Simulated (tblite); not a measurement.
**Frequency calculation, with input and output: C6H10Ge (charge +1)**

The run: frequency calculation of C6H10Ge, charge +1, multiplicity 2. Method and program: GFN2-xTB harmonic vibrations, gas phase (tblite 0.8.0).

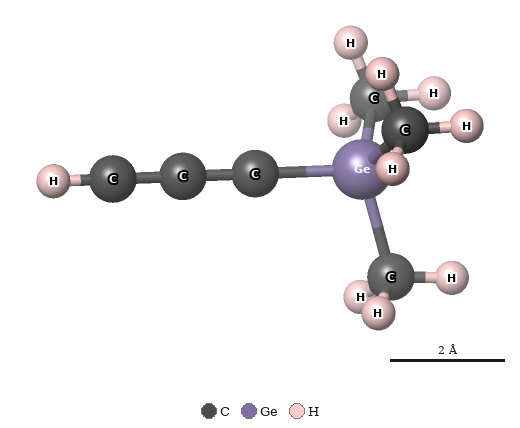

Fig. 1: The input geometry (ball-and-stick view, seen at a tilt). Sticks mark near contacts.

### Key numbers

| quantity | value |
| --- | --- |
| outcome | converged |
| total energy | −522.9058 eV |
| zero-point energy | 79.5160 kcal/mol |
| hardware | 1 CPU thread, shared host |
| wall time | 1.2 s |
| peak memory | 0.64 GiB |

### Input
```
{"job": {"kind": "ir", "xc": "GFN2-xTB", "basis": "xTB"}, "charge": 1, "multiplicity": 2}
C      3.477647     0.156445     0.029768
C      2.231176     0.098603     0.047391
C      0.945625     0.038468     0.066637
Ge    -0.956640    -0.054515     0.098972
C     -1.412810    -1.369588    -1.331960
C     -1.390515    -0.677338     1.945105
C     -1.552364     1.810467    -0.289982
H      4.533072     0.206100     0.014997
H     -0.962607    -2.334323    -1.116914
H     -2.494874    -1.473536    -1.351521
H     -1.067934    -1.009046    -2.296656
H     -0.960192    -1.658454     2.122973
H     -1.014789     0.028282     2.680247
H     -2.472993    -0.739399     2.024781
H     -1.208102     2.119770    -1.272477
H     -1.176417     2.496133     0.463767
H     -2.639318     1.815764    -0.271279
```

The first line tells a small driver script what to run in tblite; the rest is the geometry in Å.

Command:
```bash
OMP_NUM_THREADS=1 python <driver script> task.json out
```

### Output
```
mode    cm-1     km/mol
  1      43.2      3.87
  2      43.9      3.85
  3      95.9      0.05
  4     112.7      0.12
  5     115.2      0.21
  6     129.5      0.08
  7     130.0      0.01
  8     136.0      0.24
  9     191.5      8.92
 10     191.8      8.93
 11     366.9      3.97
 12     372.3      6.78
 13     372.5      6.86
 14     499.2      4.10
 15     542.3     14.27
 16     542.3     14.23
 17     554.9      8.53
 18     555.2      8.38
 19     723.9      0.51
 20     739.7      3.55
 21     739.9      3.61
 22     796.7     24.02
 23     797.4     24.40
 24     799.2     75.23
 25    1250.5     19.03
 26    1250.7     19.80
 27    1276.4     98.55
 28    1394.7      0.05
 29    1401.3     13.51
 30    1401.3     11.65
 31    1402.4      7.04
 32    1402.6      5.48
 33    1403.3      5.03
 34    1409.7      5.86
 35    1945.5    327.66
 36    3008.0      8.37
 37    3008.5      8.13
 38    3012.7     16.41
 39    3023.5      0.03
 40    3023.9      0.06
 41    3024.9      8.92
 42    3029.2      0.02
 43    3032.9      1.56
 44    3033.2      2.53
 45    3295.2    274.31
ZPE 332.697  H(298)-E 367.981  G(298)-E 234.867 kJ/mol  S 446.47 J/(mol K)
```

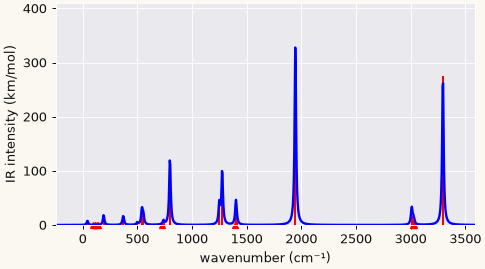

Fig. 2: Harmonic infrared spectrum, unscaled: sticks (degenerate modes added up, dark ones marked on the axis) with a Lorentzian envelope of 16 cm⁻¹ full width, scaled to the tallest stick. 45 modes from 43 to 3295 cm⁻¹, none imaginary. The strongest line is at 1946 cm⁻¹ (328 km/mol).

Hardware used: one thread of Arm Neoverse N1. The machine was shared with other jobs.
